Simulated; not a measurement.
**Phonon-limited resistivity of Rh-Re-Rh stack of (111) layers**

How good a conductor is Rh-Re-Rh stack of (111) layers when only phonons scatter, and how much computing does the answer need?

Calculated with an electronic-structure code; DFT PBE, scalar-relativistic, plane waves, PAW; PAW set soft_1.

## Step 1: The starting structure

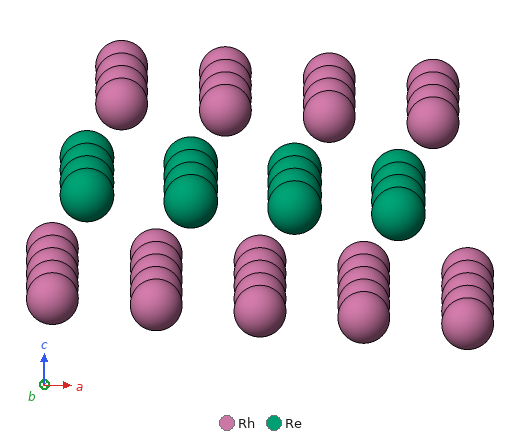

Start, viewed nearly edge on; rhodium pink, rhenium teal. 4×4×1 cells are drawn. Some periodic images of atoms are drawn too.

The cell holds 3 atoms: 2 Rh and 1 Re. Cell: a = 2.750 Å, b = 2.750 Å, c = 15.490 Å, α = 90.0°, β = 90.0°, γ = 120.0°. Vacuum lies along c.

## Step 2: Rough relaxation

Large forces or a large pressure at the start call for a first relaxation with loose thresholds.

Contents of input.yaml:

```yaml
crystal:
  lattice:
    - [2.74983, 0.0, 0.0]
    - [-1.37491, 2.38142, 0.0]
    - [0.0, 0.0, 15.49045]
  atoms:
    - { symbol: Rh, position: [0.0, 0.0, 0.35505756] }
    - { symbol: Re, position: [0.33333333, 0.66666667, 0.5] }
    - { symbol: Rh, position: [0.66666667, 0.33333333, 0.64494244] }
  periodic: [true, true, false]
kpoints:
  mp_grid: { grid: [9, 9, 1] }
hamiltonian:
  xc: pbe
  pseudopotentials: { kind: paw, paw: { folder: soft_1 } }
scf:
  occupations: { method: gaussian, width: 0.1 }
output:
  forces: true
  stress: true
  eigenvalues: true
relax:
  adjacent_minimum: "off"
  f_tol: 0.05
  max_steps: 80
  cell: { stress_2d_tol: 0.02 }
```

The run is started by

```
> dft run input.yaml --threads 4 --pin off --max-ram 12288MiB --backend cpu --events-out ev --progress --plain --runs-dir out
```

Numbers of over 12 decimals in the logs are rounded to 6 here.

The log of the run:

```text
Warning: crystal.periodic: the lattice vector that does not repeat stood 0.000° off the slab's normal, 15.490 Å along it as the deck builds it. The run solves the slab on a vector along the normal, 32.781 Å long, with every atom where it was (on the deck's vector they left 11.00 Å outside them, and the widest stretch free of ions among them is 2.25 Å). A fractional position that the run reports is one of the run's ce [...]
The last accepted step is kept in <dir> (removed where the run ends without a failure and the disk answers)
crystal.periodic: the lattice vector that does not repeat stood 0.000° off the slab's normal, 15.490 Å along it as the deck builds it. The run solves the slab on a vector along the normal, 32.781 Å long, with every atom where it was (on the deck's vector they left 11.00 Å outside them, and the widest stretch free of ions among them is 2.25 Å). A fractional position that the run reports is one of the run's cell, which [...]
Engine: dft, aarch64-unknown-linux-gnu
Pseudopotentials: kind: paw
Pseudopotential: Rh, paw, valence charge 17, recommended cutoff 420 eV (normal), soft_1/Rh.paw
Pseudopotential: Re, paw, valence charge 15, recommended cutoff 420 eV (normal), soft_1/Re.paw
Functional definition: PBE
  parameter kappa = 0.804
  parameter beta = 0.066725
  exchange = pbe_x(kappa = kappa, mu = beta*pi^2/3)
  correlation = pbe_c(beta = beta)
Crystal: 3 atoms, lattice volume = 214.666 Å³
Basis set: ecut = 420 eV, 4195 PW (Γ), exchange–correlation on 40×40×450 points (8 copies of the dense FFT grid, shifted against one another)
Bands: 30, of which v1, the nominal top of the filled ones, is band 25 counted from 1 (24 counted from 0)
Symmetry: 12 space group operations
Space group: P-3m1 (ITA 164), of the structure as read, at distance tolerance 6.0e-5 Å
k-points: 12 of 81
Non-local potential: Rh, projectors of the file, l = 0: 3, l = 1: 2, l = 2: 2, l = 3: 1
Non-local potential: Re, projectors of the file, l = 0: 3, l = 1: 2, l = 2: 2, l = 3: 1
PAW form: soft (Blöchl's): semilocal exchange-correlation on the pseudo side does not see the compensation charge
PAW one-centre angular grid: Rh, 590 points (default); XC on 64 Gauss nodes
PAW one-centre angular grid: Re, 590 points (default); XC on 64 Gauss nodes
Initial density: superposition of atomic densities (neutral atoms: chi_scale 0, normalization atom)
Initial wavefunctions: pseudopotential atomic-orbital guess
Functional: x = pbe(κ = 0.804, μ = 0.219515), c = pbe(β = 0.066725)
SCF iter   1: F=—  HF=-23675.812835 eV  |F-HF|=—  |Δ(HF+E_count)|=         —  Δρ=5.59e-2  dr2=2.15e1  ethr=3.10e-3  ⟨swp⟩=14.7  Hψ=2809  notcnv=0
preconditioner: auto → LDOS  [metal: Δε(μ)=0.094 eV  Ē_g=5.174 eV  σ=0.100 eV  W_gap=0.42  n_scr=22 (ndim 8)  ℏωp=12.7 eV  f_vac=0.735  D(μ)=3.66/eV (n_scr^D=18)  β→1.0]
SCF iter   2: F=—  HF=-23675.805046 eV  |F-HF|=—  |Δ(HF+E_count)|=   7.79e-3  Δρ=5.05e-2  dr2=1.21e1  ethr=3.10e-3  ⟨swp⟩=4.6  Hψ=1114  notcnv=0  defer=10
SCF iter   3: F=—  HF=-23673.983032 eV  |F-HF|=—  |Δ(HF+E_count)|=    1.82e0  Δρ=8.09e-3  dr2=1.68e-1  ethr=3.10e-3  ⟨swp⟩=3.7  Hψ=1026  notcnv=0  defer=6
SCF iter   4: F=—  HF=-23673.973785 eV  |F-HF|=—  |Δ(HF+E_count)|=   9.25e-3  Δρ=4.76e-3  dr2=6.71e-2  ethr=3.43e-4  ⟨swp⟩=3.3  Hψ=959  notcnv=0  defer=6
SCF iter   5: F=—  HF=-23673.963303 eV  |F-HF|=—  |Δ(HF+E_count)|=   1.05e-2  Δρ=1.23e-3  dr2=1.99e-3  ethr=1.37e-4  ⟨swp⟩=3.4  Hψ=804  notcnv=0  defer=6
SCF iter   6: F=—  HF=-23673.964120 eV  |F-HF|=—  |Δ(HF+E_count)|=   8.16e-4  Δρ=5.07e-4  dr2=7.35e-4  ethr=4.06e-6  ⟨swp⟩=3.8  Hψ=844  notcnv=0  defer=6
SCF iter   7: F=—  HF=-23673.964241 eV  |F-HF|=—  |Δ(HF+E_count)|=   1.22e-4  Δρ=1.77e-4  dr2=8.55e-5  ethr=1.50e-6  ⟨swp⟩=2.2  Hψ=516  notcnv=0  defer=6
SCF iter   8: F=—  HF=-23673.964247 eV  |F-HF|=—  |Δ(HF+E_count)|=   6.30e-6  Δρ=3.34e-5  dr2=9.06e-7  ethr=1.74e-7  ⟨swp⟩=3.0  Hψ=708  notcnv=0  defer=6
SCF iter   9: F=—  HF=-23673.964252 eV  |F-HF|=—  |Δ(HF+E_count)|=   4.28e-6  Δρ=1.24e-5  dr2=3.14e-7  ethr=2.04e-10  ⟨swp⟩=18.6  Hψ=2781  notcnv=0
iter 10 did not close the SCF: its close was put off until two iterations running show no level that it waits for move by more than its bar (scf_convergence_deferred on its scf_iter line)
SCF iter  10: F=-23673.964252 eV  HF=-23673.964252 eV  |F-HF|=7.14e-8  |Δ(HF+E_count)|=   1.91e-7  Δρ=2.71e-6  dr2=5.29e-9  ethr=2.04e-10  ⟨swp⟩=5.6  Hψ=1850  notcnv=0
SCF iter  11: F=-23673.964252 eV  HF=-23673.964252 eV  |F-HF|=2.09e-8  |Δ(HF+E_count)|=   5.15e-8  Δρ=7.48e-7  dr2=4.82e-10  ethr=1.08e-11  ⟨swp⟩=4.0  Hψ=1539  notcnv=0
SCF 1 converged in 11 iterations: F = -23673.964252 eV  dr2 = 4.82e-10
  greatest PAW one-centre occupation: 1.000 electrons in one spin orbital (limit 2), on the Rh atom at site 2 (counted from 0), in its partial waves of l = 0
relax step   1: F+E_penalty+E_count = -23673.96425200 eV  Δ(F+E_penalty+E_count) = +0.000e0 eV  max|allowed force component| = 1.482e0 eV/Å  Δτ_max = 0.0000 Å  P = -8.194 N/m  Ω = 214.666 Å³  fix = [c, alpha, beta]  reactions: c -0.000 N/m  (11 SCF iters, dr2 threshold 1.00e-7 eV, accepted)
Crystal: 3 atoms, lattice volume = 209.740 Å³
Basis set: ecut = 420 eV, 4123 PW (Γ), exchange–correlation on 40×40×450 points (8 copies of the dense FFT grid, shifted against one another)
Initial density: handed on by an earlier stage of this run
Initial wavefunctions: those handed on with the density
SCF iter   1: F=—  HF=-23674.290519 eV  |F-HF|=—  |Δ(HF+E_count)|=         —  Δρ=1.96e-2  dr2=2.52e0  ethr=3.10e-3  ⟨swp⟩=11.9  Hψ=2093  notcnv=0
preconditioner: auto → LDOS  [insulator: Δε(μ)=0.190 eV  Ē_g=5.565 eV  σ=0.100 eV  W_gap=0.70  n_scr=22 (ndim 8)  ℏωp=12.8 eV  f_vac=0.756  D(μ)=3.37/eV (n_scr^D=16)  ε∞_Penn≈6.3  β→1.0]
SCF iter   2: F=—  HF=-23674.163943 eV  |F-HF|=—  |Δ(HF+E_count)|=   1.27e-1  Δρ=8.58e-3  dr2=1.21e-1  ethr=3.10e-3  ⟨swp⟩=3.1  Hψ=673  notcnv=0  defer=7
SCF iter   3: F=—  HF=-23674.137578 eV  |F-HF|=—  |Δ(HF+E_count)|=   2.64e-2  Δρ=5.47e-3  dr2=1.65e-1  ethr=2.47e-4  ⟨swp⟩=4.2  Hψ=951  notcnv=0  defer=7
SCF iter   4: F=—  HF=-23674.122888 eV  |F-HF|=—  |Δ(HF+E_count)|=   1.47e-2  Δρ=1.08e-3  dr2=2.54e-3  ethr=2.47e-4  ⟨swp⟩=2.9  Hψ=632  notcnv=0  defer=7
SCF iter   5: F=—  HF=-23674.122533 eV  |F-HF|=—  |Δ(HF+E_count)|=   3.54e-4  Δρ=2.48e-4  dr2=3.47e-4  ethr=5.19e-6  ⟨swp⟩=4.2  Hψ=949  notcnv=0  defer=5
SCF iter   6: F=—  HF=-23674.122567 eV  |F-HF|=—  |Δ(HF+E_count)|=   3.35e-5  Δρ=1.45e-4  dr2=4.85e-5  ethr=7.09e-7  ⟨swp⟩=3.0  Hψ=713  notcnv=0  defer=5
[...]
Crystal: 3 atoms, lattice volume = 209.492 Å³
iter 1 solved again at ethr=1.29e-3 eV; its pass at ethr=3.10e-3 eV (dr2=6.32e-1 eV) is discarded
SCF iter   1: F=—  HF=-23674.233853 eV  |F-HF|=—  |Δ(HF+E_count)|=         —  Δρ=9.36e-3  dr2=5.72e-1  ethr=1.29e-3  ⟨swp⟩=2.0  Hψ=2345  notcnv=0
preconditioner: auto → LDOS  [insulator: Δε(μ)=0.293 eV  Ē_g=5.435 eV  σ=0.100 eV  W_gap=0.70  n_scr=22 (ndim 8)  ℏωp=12.8 eV  f_vac=0.747  D(μ)=2.81/eV (n_scr^D=16)  ε∞_Penn≈6.6  β→1.0]
SCF iter   2: F=—  HF=-23674.199634 eV  |F-HF|=—  |Δ(HF+E_count)|=   3.42e-2  Δρ=4.06e-3  dr2=2.91e-2  ethr=1.17e-3  ⟨swp⟩=2.3  Hψ=480  notcnv=0
SCF iter   3: F=—  HF=-23674.196810 eV  |F-HF|=—  |Δ(HF+E_count)|=   2.82e-3  Δρ=1.27e-3  dr2=7.02e-3  ethr=5.93e-5  ⟨swp⟩=2.9  Hψ=746  notcnv=0  defer=4
SCF iter   4: F=—  HF=-23674.196543 eV  |F-HF|=—  |Δ(HF+E_count)|=   2.67e-4  Δρ=2.96e-4  dr2=6.47e-4  ethr=1.43e-5  ⟨swp⟩=3.3  Hψ=644  notcnv=0  defer=4
SCF iter   5: F=—  HF=-23674.196521 eV  |F-HF|=—  |Δ(HF+E_count)|=   2.24e-5  Δρ=9.58e-5  dr2=2.30e-5  ethr=1.32e-6  ⟨swp⟩=3.9  Hψ=769  notcnv=0  defer=4
SCF iter   6: F=—  HF=-23674.196503 eV  |F-HF|=—  |Δ(HF+E_count)|=   1.76e-5  Δρ=3.01e-5  dr2=8.19e-6  ethr=4.69e-8  ⟨swp⟩=3.9  Hψ=861  notcnv=0  defer=4
SCF iter   7: F=-23674.196505 eV  HF=-23674.196505 eV  |F-HF|=6.56e-7  |Δ(HF+E_count)|=   1.53e-6  Δρ=1.39e-5  dr2=2.55e-7  ethr=6.12e-10  ⟨swp⟩=15.4  Hψ=2844  notcnv=0
SCF 3 converged in 7 iterations: F = -23674.196505 eV  dr2 = 2.55e-7
relax step   3: F+E_penalty+E_count = -23674.19650533 eV  Δ(F+E_penalty+E_count) = -7.397e-2 eV  max|allowed force component| = 3.150e-1 eV/Å  Δτ_max = 0.0945 Å  P = +0.537 N/m  Ω = 209.492 Å³  energy of the carried Pulay correction = +5.969e-4 eV  fix = [c, alpha, beta]  reactions: c +0.000 N/m  (7 SCF iters, dr2 threshold 3.00e-7 eV, accepted)
[...]
relax step   4: F+E_penalty+E_count = -23674.20479186 eV  Δ(F+E_penalty+E_count) = -8.287e-3 eV  max|allowed force component| = 5.414e-3 eV/Å  Δτ_max = 0.0238 Å  P = +0.299 N/m  Ω = 210.294 Å³  energy of the carried Pulay correction = +5.035e-4 eV  fix = [c, alpha, beta]  reactions: c +0.000 N/m  (7 SCF iters, dr2 threshold 3.00e-7 eV, accepted)
[...]
relax step   5: F+E_penalty+E_count = -23674.20483254 eV  Δ(F+E_penalty+E_count) = -4.068e-5 eV  max|allowed force component| = 1.890e-3 eV/Å  Δτ_max = 0.0009 Å  P = -0.067 N/m  Ω = 210.620 Å³  energy of the carried Pulay correction = +4.656e-4 eV  fix = [c, alpha, beta]  reactions: c -0.000 N/m  (5 SCF iters, dr2 threshold 1.07e-7 eV, accepted)
[...]
relax step   6: F+E_penalty+E_count = -23674.20484251 eV  Δ(F+E_penalty+E_count) = -9.969e-6 eV  max|allowed force component| = 4.415e-5 eV/Å  Δτ_max = 0.0000 Å  P = +0.000 N/m  Ω = 210.565 Å³  energy of the carried Pulay correction = +4.720e-4 eV  fix = [c, alpha, beta]  reactions: c +0.000 N/m  (5 SCF iters, dr2 threshold 5.36e-9 eV, accepted)
Initial wavefunctions: pseudopotential atomic-orbital guess (no wavefunctions were taken with the density)
iter 1 solved again at ethr=3.80e-7 eV; its pass at ethr=3.10e-3 eV (dr2=1.86e-4 eV) is discarded
SCF iter   1: F=—  HF=-23674.204312 eV  |F-HF|=—  |Δ(HF+E_count)|=         —  Δρ=2.63e-5  dr2=2.66e-7  ethr=3.80e-7  ⟨swp⟩=6.4  Hψ=4374  notcnv=0
SCF iter   2: F=—  HF=-23674.204284 eV  |F-HF|=—  |Δ(HF+E_count)|=   2.77e-5  Δρ=9.24e-6  dr2=1.48e-7  ethr=5.43e-10  ⟨swp⟩=5.5  Hψ=1249  notcnv=0
SCF iter   3: F=—  HF=-23674.204285 eV  |F-HF|=—  |Δ(HF+E_count)|=   7.04e-7  Δρ=3.08e-6  dr2=1.79e-8  ethr=3.01e-10  ⟨swp⟩=3.1  Hψ=818  notcnv=0
SCF iter   4: F=—  HF=-23674.204285 eV  |F-HF|=—  |Δ(HF+E_count)|=   7.33e-9  Δρ=5.22e-7  dr2=6.77e-10  ethr=3.65e-11  ⟨swp⟩=3.4  Hψ=828  notcnv=0
SCF iter   5: F=—  HF=-23674.204285 eV  |F-HF|=—  |Δ(HF+E_count)|=  9.39e-10  Δρ=1.63e-7  dr2=2.11e-10  ethr=1.38e-12  ⟨swp⟩=4.0  Hψ=931  notcnv=0
SCF iter   6: F=—  HF=-23674.204285 eV  |F-HF|=—  |Δ(HF+E_count)|=  7.79e-10  Δρ=1.13e-7  dr2=1.57e-11  ethr=1.00e-12  ⟨swp⟩=1.9  Hψ=523  notcnv=0
SCF iter   7: F=—  HF=-23674.204285 eV  |F-HF|=—  |Δ(HF+E_count)|=  6.18e-11  Δρ=4.60e-8  dr2=4.05e-12  ethr=1.00e-12  ⟨swp⟩=16.2  Hψ=2982  notcnv=0
SCF iter   8: F=-23674.204285 eV  HF=-23674.204285 eV  |F-HF|=4.37e-11  |Δ(HF+E_count)|=  5.46e-11  Δρ=7.80e-9  dr2=4.13e-13  ethr=1.00e-12  ⟨swp⟩=8.2  Hψ=2013  notcnv=0
SCF 7 converged in 8 iterations: F = -23674.204285 eV  dr2 = 4.13e-13
relax step   7: F+E_penalty+E_count = -23674.20428495 eV  Δ(F+E_penalty+E_count) = +5.576e-4 eV  max|allowed force component| = 2.815e-4 eV/Å  Δτ_max = 0.0000 Å  P = +0.010 N/m  Ω = 210.565 Å³  fix = [c, alpha, beta]  reactions: c +0.000 N/m  stress off target by 9.57e-3 N/m on what of the cell is left free  SCF on the basis re-selected at this cell (its energy is not comparable with the rows above)  (8 SCF iters)
basis re-selected at this cell: Δ(F+E_penalty+E_count) = +5.576e-4 eV, ΔP = +0.010 N/m vs the last step (what re-selecting the basis moved, of the pressure what is left beyond the Pulay correction that the steps carried, after the strain that the cell walked since its last selection, with what the two solves' SCF thresholds leave and, on support functions, any second-order correction that the steps lacked; it is no m [...]
SCF converged after 8 iterations
Free energy (F): -23674.204285 eV
Harris-Foulkes:  -23674.204285 eV  (|F-HF|=4.37e-11)
Internal energy: -23674.190157 eV  (E = F + TS)
E sigma→0 (E₀):  -23674.197221 eV
Entropy (-TS):   -0.014128 eV (-4.709 meV/atom)
Fermi energy:    -4.280677 eV
--- Per-component energies (eV) ---
  E_band       = -1581.156242
  E_kinetic    = 1597.110400
  E_local      = -210476.316775  (includes V_loc(G=0)·N_el)
  E_nonlocal   = 679.080895
  E_hartree    = 104072.389626
  E_xc         = -758.604592
  E_vxc        = -794.340999  (∫ρ·V_xc dr)
  E_paw        = -15912.452465  (= ΣΔE_a)
  E_vpaw       = -731.469059  (= ΣTr[D̂ρ^β])
  E_aug_tail   = 0.000199  (compensation charges beyond the density's cutoff)
  E_ewald      = 97124.602555
  E_smearing   = -0.014128  (= −TS)
  E_closure    = 0.000000  (closes the sum)
  Σ components = -23674.204285   (vs F -23674.204285, Δ=0.00e0)
--- Forces (eV/Å), atoms counted from 1 ---
  atom   1  Rh    -0.00000000    -0.00000000    -0.00028151
  atom   2  Re    -0.00000000     0.00000000     0.00000000
  atom   3  Rh    -0.00000000     0.00000000     0.00028151
  max |Σ_I F_I| component: 9.25e-18 eV/Å
--- 2D stress c σ (N/m, compression-positive) ---
        0.009566       0.000000      -0.000000
        0.000000       0.009566       0.000000
       -0.000000       0.000000       0.000000
  P = ½ c Tr σ = 0.0096 N/m
--- Band table (eV; the first three rows and the last of 12) ---
  k-point 0: bands = [... 21 lower, -6.8274, -6.8274, -5.1286, -5.1286, -4.9878, -4.6695, -4.6695, -3.6419, ... 1 higher]
  k-point 1: bands = [... 21 lower, -6.6615, -6.5232, -6.1395, -5.3265, -5.1979, -4.5132, -4.2113, -3.6092, ... 1 higher]
  k-point 2: bands = [... 21 lower, -6.3489, -5.9487, -5.6934, -5.5206, -5.4634, -4.0611, -3.8865, -2.3856, ... 1 higher]
  k-point 11: bands = [... 21 lower, -6.9425, -4.8384, -4.8384, -3.9567, -3.9567, -2.3543, 2.0477, 3.1164, ... 1 higher]
--- Relaxed structure (6 steps of the walk, 6 accepted, 1 SCFs on fresh bases) ---
  F+E_penalty+E_count = -23674.20428495 eV   max|allowed force component| = 2.815e-4 eV/Å   (the final SCF, on the basis selected at the relaxed cell)
  cell:  # Å, volume = 210.5650 Å³
    - [2.723437, -2.8590462272341887e-6, 0]
    - [-1.361716, 2.358567, 0]
    - [0, 0, 32.780894478792]
  atoms:
    - { symbol: Rh, position: [3.3871438321326246e-18, 0, 0.171620] }
    - { symbol: Re, position: [0.333333, 0.666667, 0.236273] }
    - { symbol: Rh, position: [0.666667, 0.333333, 0.300926] }
```

Run time: 13 s. Hardware: 4 threads of Arm Neoverse V1, shared host; peak memory 0.55 GiB.

The steps of the relaxation:

| step | energy less that of the first step (eV) | largest force component (eV/Å) | volume (Å³) |
| --- | --- | --- | --- |
| 1 | 0.0000 | 1.4819 | 214.67 |
| 2 | -0.1583 | 1.1938 | 209.74 |
| 3 | -0.2323 | 0.3150 | 209.49 |
| 4 | -0.2405 | 0.0054 | 210.29 |
| 5 | -0.2406 | 0.0019 | 210.62 |
| 6 | -0.2406 | 0.0000 | 210.56 |
| 7* | -0.2400 | 0.0003 | 210.56 |

Relaxation steps marked * repeat the geometry before them on a plane-wave basis chosen anew for their cell, so energy and pressure can jump there.

The run keeps the 12 symmetry operations that it works with, so distortions that break them were not tested.

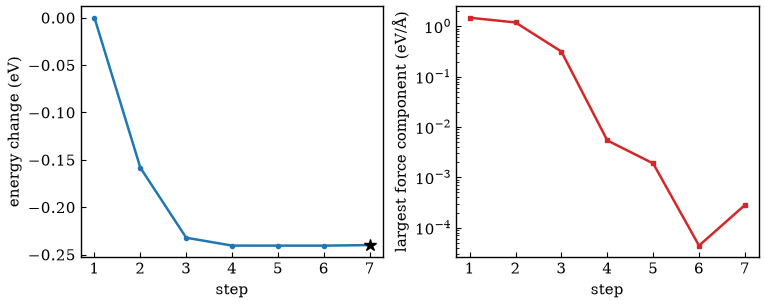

Energy and largest force along the relaxation. Stars mark steps on a basis chosen anew.

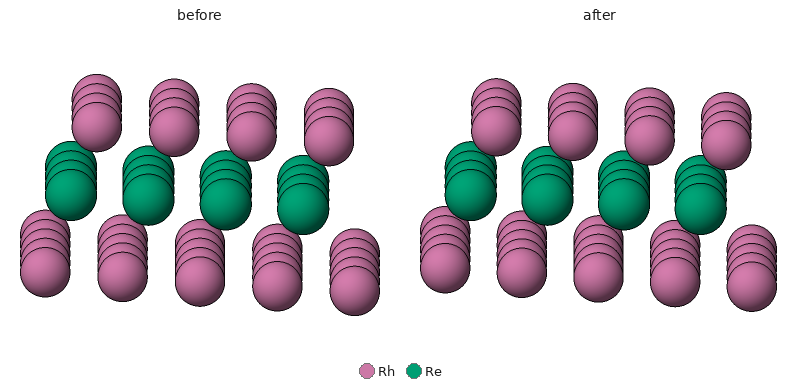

The structure before and after the relaxation, drawn at the same scale.

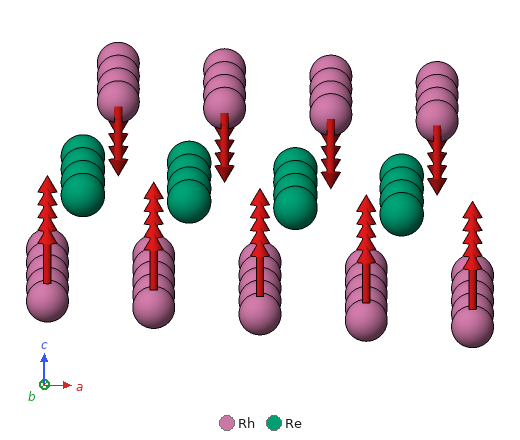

Displacements in the relaxation, exaggerated, measured against the changing cell; the longest in the cell stands for 0.13 Å. 4×4×1 cells are drawn. Some periodic images of atoms are drawn too.

| cell as run | before | after | change |
| --- | --- | --- | --- |
| a (Å) | 2.750 | 2.723 | -1.0 % |
| b (Å) | 2.750 | 2.723 | -1.0 % |

The atoms that moved most (Å, along periodic axes as changes of fractional coordinates times the final cell, across vacuum about the mean position):

| atom | dx | dy | dz | length |
| --- | --- | --- | --- | --- |
| Rh3 | 0.000 | 0.000 | -0.126 | 0.126 |
| Rh1 | 0.000 | 0.000 | 0.126 | 0.126 |

Final coordinates:

```xyz
3
Lattice="2.7234 0.0000 0.0000 -1.3617 2.3586 0.0000 0.0000 0.0000 32.7809" Properties=species:S:1:pos:R:3
Rh    0.0000    0.0000    5.6258
Re    0.0000    1.5724    7.7452
Rh    1.3617    0.7862    9.8646
```

Numbers from this step:

- metallic on mesh: yes
- gap on the k-mesh: 0 eV

The relaxation ends with a largest force component of 2.8e-4 eV/Å.

[end of part 1 of 3]

[Logs are printed without paths, hosts, clocks, repeated set-up lines and the standing remarks that a program may print on its own settings, such as how far it seeks lower states.]

[Hosts, paths, dates, database ids (printed as entryN), source tags and the programs' standing remarks are cut or masked in the printed files.]
